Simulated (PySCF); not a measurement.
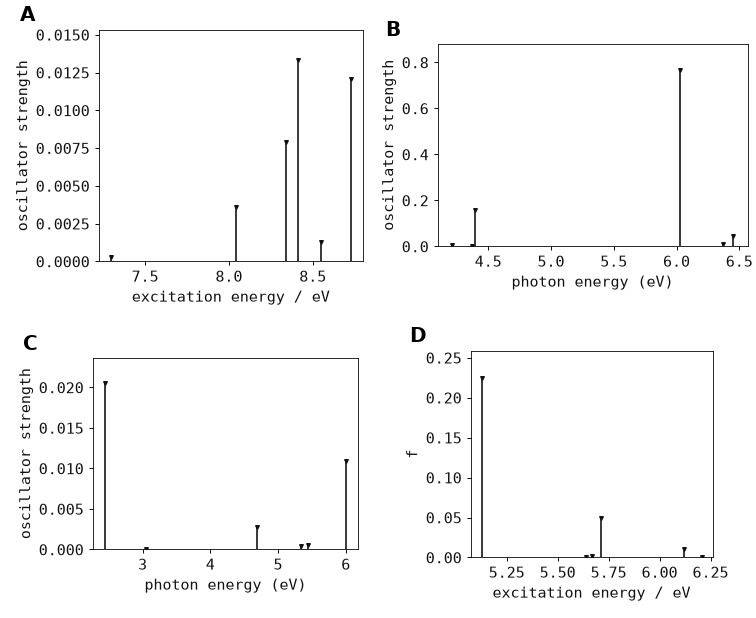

Vertical TDDFT excitations, PBE0/def2-SVPD in PySCF 2.14.0, at a GFN2-xTB geometry (no frequency check), gas phase. Each panel shows the lowest singlet states that were computed.

> Assign the panels.
1. C₇H₄F₂O, SMILES C#CC#C/C=C\OC(F)F
2. C₄H₈BNSi, SMILES B[SiH2]n1cccc1
3. C₅H₈FN, SMILES CCC[C@H](F)C#N
4. C₅H₄O₂S, SMILES O=COc1cccs1

A: 3 (S1 at 7.29 eV, brightest at 8.41 eV)
B: 1 (S1 at 4.21 eV, brightest at 6.02 eV)
C: 2 (S1 at 2.44 eV, brightest at 2.44 eV)
D: 4 (S1 at 5.13 eV, brightest at 5.13 eV)

Limits of at least one run: core orbitals are frozen in the response; one conformer of a flexible molecule; the tight-binding geometry is rougher than a DFT one and adds to the error.

Timing: 4 timed runs behind this (TDDFT PBE0/def2-SVPD; inputs of 12 to 15 atoms) took 17 to 54 s of wall time each, on one thread of various AMD EPYC, Arm Neoverse and Intel Xeon processors. The hosts were shared with other jobs.
